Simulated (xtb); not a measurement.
# GFN0-xTB run of CH8NOSi+ (SMILES [NH3+]CO[SiH3])

What is the energy change on altering one bond length of CH8NOSi+ at GFN0-xTB? 

The calculation is run with xtb 6.7.1.

3 further runs of the same task are left out: 3 set aside as unsound or not needed.

### Step 1. Starting point

CH8NOSi+ has 12 atoms, charge +1, and is taken as a singlet. SMILES: `[NH3+]CO[SiH3]`. Geometry: relaxed at GFN2-xTB. This is one conformer, not always the lowest.

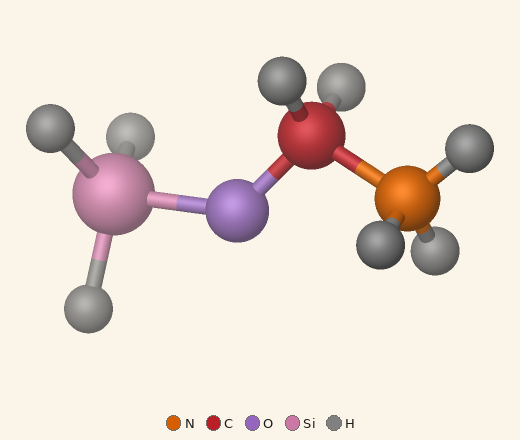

Viewed from a chosen angle; nitrogen orange, carbon red, oxygen purple, silicon pink, hydrogen grey.

### Step 2. Energy and forces at GFN0-xTB

Contents of .CHRG:

```
1
```

Contents of .UHF:

```
0
```

Contents of coord:

```
$coord angs
    -1.4412300     0.8658800     0.8099200  N
    -0.4845500    -0.2706200     0.4978900  C
     0.3966800     0.2191900    -0.3998300  O
     1.7003100    -0.5370400    -1.1493200  Si
    -1.8823800     1.1710000    -0.0698600  H
    -2.1634500     0.5982200     1.4896100  H
    -0.8953400     1.6616000     1.1717600  H
    -1.0791900    -1.1055600     0.1012100  H
    -0.0094200    -0.5735400     1.4416700  H
     2.6007400    -0.9691100    -0.0855200  H
     1.1577900    -1.6771200    -1.8808900  H
     2.1000500     0.6170900    -1.9266400  H
$end
```

Started as:

```console
xtb coord --grad --gfn 0 > xtb.out 2> xtb.err
```

The log of the run:

```text
* xtb version 6.7.1
[...]
          :  # basis functions                  38          :
[...]
          :  # electrons                        26          :
[...]
 Zeroth order Hamiltonian       ...        0 min,  0.000 sec ( 10.835%)
[...]
         ::                     SUMMARY                     ::
         :::::::::::::::::::::::::::::::::::::::::::::::::::::
         :: total energy             -12.909494856652 Eh    ::
         :: gradient norm              0.072877230985 Eh/a0 ::
         :: HOMO-LUMO gap              5.006973512404 eV    ::
         ::.................................................::
         :: H0 energy                -14.266340482135 Eh    ::
         :: repulsion energy           0.148342700926 Eh    ::
         :: electrostat energy         1.234408377715 Eh    ::
         :: -> Gsolv                   0.000000000000 Eh    ::
         ::    -> Gsasa                0.000000000000 Eh    ::
         ::    -> Gshift               0.000000000000 Eh    ::
         :: dispersion energy         -0.002164896319 Eh    ::
         :: short-range corr.         -0.023740556839 Eh    ::
         :: add. restraining           0.000000000000 Eh    ::
         :: total charge               1.000000000000 e     ::
         :::::::::::::::::::::::::::::::::::::::::::::::::::::
[...]
        13        2.0000           -0.4188381             -11.3972 (HOMO)
        14                         -0.2348353              -6.3902 (LUMO)
[...]
     #   Z          covCN         q      C6AA      α(0)
     1   7 N        3.480    -1.251    65.358    12.105
     2   6 C        3.649     0.404    16.848     5.961
     3   8 O        1.622    -0.450    21.694     6.299
     4  14 Si       3.576     0.579   135.773    21.625
     5   1 H        0.859     0.464     0.379     0.965
     6   1 H        0.859     0.448     0.402     0.993
     7   1 H        0.859     0.464     0.379     0.965
     8   1 H        0.923     0.112     1.682     2.028
     9   1 H        0.923     0.112     1.680     2.027
    10   1 H        0.919     0.029     2.598     2.521
    11   1 H        0.919     0.029     2.599     2.522
    12   1 H        0.922     0.061     2.184     2.311
[...]
     #   Z sym  total        # sym  WBO       # sym  WBO       # sym  WBO
 ---------------------------------------------------------------------------
     1   7 N    3.872 --     7 H    0.969     5 H    0.969     6 H    0.969
                             2 C    0.925
     2   6 C    3.919 --     3 O    1.030     9 H    0.972     8 H    0.972
                             1 N    0.925
     3   8 O    2.219 --     4 Si   1.069     2 C    1.030
     4  14 Si   3.807 --     3 O    1.069    11 H    0.896    10 H    0.896
                            12 H    0.891
     5   1 H    0.982 --     1 N    0.969
     6   1 H    0.968 --     1 N    0.969
     7   1 H    0.982 --     1 N    0.969
     8   1 H    0.995 --     2 C    0.972
     9   1 H    0.995 --     2 C    0.972
    10   1 H    0.914 --     4 Si   0.896
[...]
          | TOTAL ENERGY              -12.909494856652 Eh   |
          | GRADIENT NORM               0.072877230985 Eh/α |
          | HOMO-LUMO GAP               5.006973512404 eV   |
           -------------------------------------------------
[...]
```

Standard error:

```text
normal termination of xtb
```

Run time: 0.038 s. Hardware: 1 thread of Intel Xeon Platinum 8259CL at 2.50GHz (Skylake/Cascade Lake), shared host.

### Step 3. The distorted shape at the same level

.CHRG is that of step 2.

.UHF is that of step 2.

Contents of in.coord:

```
$coord angs
    -1.8818230     0.6209870     1.2587570  N
    -0.9251430    -0.5155130     0.9467270  C
     0.3966800     0.2191900    -0.3998300  O
     1.7003100    -0.5370400    -1.1493200  Si
    -2.3229730     0.9261070     0.3789770  H
    -2.6040430     0.3533270     1.9384470  H
    -1.3359330     1.4167070     1.6205970  H
    -1.5197830    -1.3504530     0.5500470  H
    -0.4500130    -0.8184330     1.8905070  H
     2.6007400    -0.9691100    -0.0855200  H
     1.1577900    -1.6771200    -1.8808900  H
     2.1000500     0.6170900    -1.9266400  H
$end
```

Started as:

```console
xtb in.coord --json --grad --gfn 0 | tee run.log
```

The log of the run:

```text
* xtb version 6.7.1
[...]
          :  # basis functions                  38          :
[...]
          :  # electrons                        26          :
[...]
 Zeroth order Hamiltonian       ...        0 min,  0.000 sec ( 11.022%)
[...]
         ::                     SUMMARY                     ::
         :::::::::::::::::::::::::::::::::::::::::::::::::::::
         :: total energy             -12.833162502293 Eh    ::
         :: gradient norm              0.100539469768 Eh/a0 ::
         :: HOMO-LUMO gap              2.530979399620 eV    ::
         ::.................................................::
         :: H0 energy                -14.175431715168 Eh    ::
         :: repulsion energy           0.137807797944 Eh    ::
         :: electrostat energy         1.219209025591 Eh    ::
         :: -> Gsolv                   0.000000000000 Eh    ::
         ::    -> Gsasa                0.000000000000 Eh    ::
         ::    -> Gshift               0.000000000000 Eh    ::
         :: dispersion energy         -0.002100303925 Eh    ::
         :: short-range corr.         -0.012647306735 Eh    ::
         :: add. restraining           0.000000000000 Eh    ::
         :: total charge               1.000000000000 e     ::
         :::::::::::::::::::::::::::::::::::::::::::::::::::::
[...]
        13        2.0000           -0.4375892             -11.9074 (HOMO)
        14                         -0.3445774              -9.3764 (LUMO)
[...]
     #   Z          covCN         q      C6AA      α(0)
     1   7 N        3.478    -1.203    62.144    11.804
     2   6 C        2.871     0.198    25.096     8.186
     3   8 O        0.890    -0.473    23.111     6.451
     4  14 Si       3.529     0.620   135.309    21.660
     5   1 H        0.859     0.464     0.379     0.965
     6   1 H        0.859     0.444     0.407     0.999
     7   1 H        0.859     0.464     0.379     0.965
     8   1 H        0.923     0.170     1.263     1.758
     9   1 H        0.923     0.170     1.262     1.757
    10   1 H        0.919     0.038     2.471     2.459
    11   1 H        0.919     0.038     2.473     2.459
    12   1 H        0.922     0.069     2.097     2.264
[...]
     #   Z sym  total        # sym  WBO       # sym  WBO       # sym  WBO
 ---------------------------------------------------------------------------
     1   7 N    3.895 --     2 C    1.001     7 H    0.969     5 H    0.969
                             6 H    0.947
     2   6 C    3.803 --     1 N    1.001     8 H    0.991     9 H    0.991
                             3 O    0.737
     3   8 O    1.994 --     4 Si   1.171     2 C    0.737
     4  14 Si   3.914 --     3 O    1.171    10 H    0.897    11 H    0.897
                            12 H    0.885
     5   1 H    0.976 --     1 N    0.969
     6   1 H    0.959 --     1 N    0.947
     7   1 H    0.976 --     1 N    0.969
     8   1 H    0.998 --     2 C    0.991
     9   1 H    0.998 --     2 C    0.991
    10   1 H    0.914 --     4 Si   0.897
[...]
          | TOTAL ENERGY              -12.833162502293 Eh   |
          | GRADIENT NORM               0.100539469768 Eh/α |
          | HOMO-LUMO GAP               2.530979399620 eV   |
           -------------------------------------------------
[...]
```

Standard error:

```text
normal termination of xtb
```

Wall time 0.038 s (1 thread of Intel Xeon Platinum 8259CL at 2.50GHz (Skylake/Cascade Lake), shared host).

### Step 4. Results

Level: GFN0-xTB.

| quantity | value |
| --- | --- |
| first shape: total energy | -12.90949 Eh |
| first shape: HOMO energy | -11.40 eV |
| first shape: LUMO energy | -6.39 eV |
| first shape: HOMO–LUMO gap | 5.01 eV |
| first shape: dispersion energy | -5.68 kJ/mol |
| first shape: largest force on an atom | 2.079 eV/Å |
| first shape: mean polarisability (D4 model) | 60.3 bohr³ |
| distorted shape: total energy | -12.83316 Eh |
| distorted shape: HOMO energy | -11.91 eV |
| distorted shape: LUMO energy | -9.38 eV |
| distorted shape: HOMO–LUMO gap | 2.53 eV |
| distorted shape: dispersion energy | -5.51 kJ/mol |
| distorted shape: largest force on an atom | 2.952 eV/Å |
| distorted shape: mean polarisability (D4 model) | 61.7 bohr³ |
| energy change with the C2–O3 bond stretched from 1.350 to 2.025 Å | 2.077 eV |

With the C2–O3 bond stretched from 1.350 to 2.025 Å the energy rises by 2.08 eV (48 kcal/mol). The first shape isn't relaxed at this level, so the change isn't measured from a minimum. The largest force (first shape) is 2.08 eV/Å: the shape isn't a stationary point for this species at this level.
